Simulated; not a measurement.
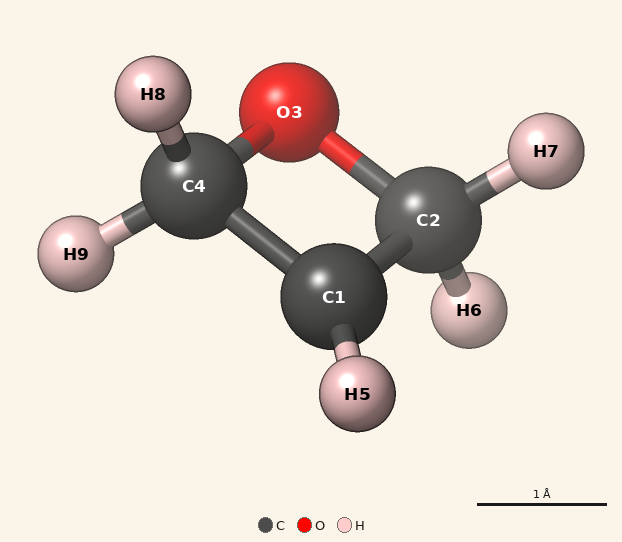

Orthographic view. Depth is shown by fading: the farther an atom, the more it takes the colour of the background. State: charge +1, singlet. The geometry was computed by an optimisation with PBE0-D4/def2-TZVP. No frequency run is at hand to confirm it as a minimum.

Give the geometry as a Z-matrix, atoms in numerical order, with these reference atoms: 2 to 1; 3 to 2, 1; 4 to 3, 2, 1; 5 to 1, 2, 3; 6 to 2, 3, 4; 7 to 2, 6, 3; 8 to 4, 3, 2; 9 to 4, 8, 3.

```
C  
C    1   1.442
O    2   1.418   1    92.3
C    3   1.418   2    88.7   1     0.0
H    1   1.087   2   136.6   3   180.0
H    2   1.108   3   114.7   4   118.9
H    2   1.108   6   105.7   3  -127.3
H    4   1.108   3   114.7   2   118.9
H    4   1.108   8   105.7   3  -127.3
```

Cost: a run of the PBE0-D4/def2-TZVP calculation behind this (9 atoms in its input) needed 28 s (wall time) on 2 threads of Intel Xeon Platinum 8259CL. The host was shared, and the program was a development build.
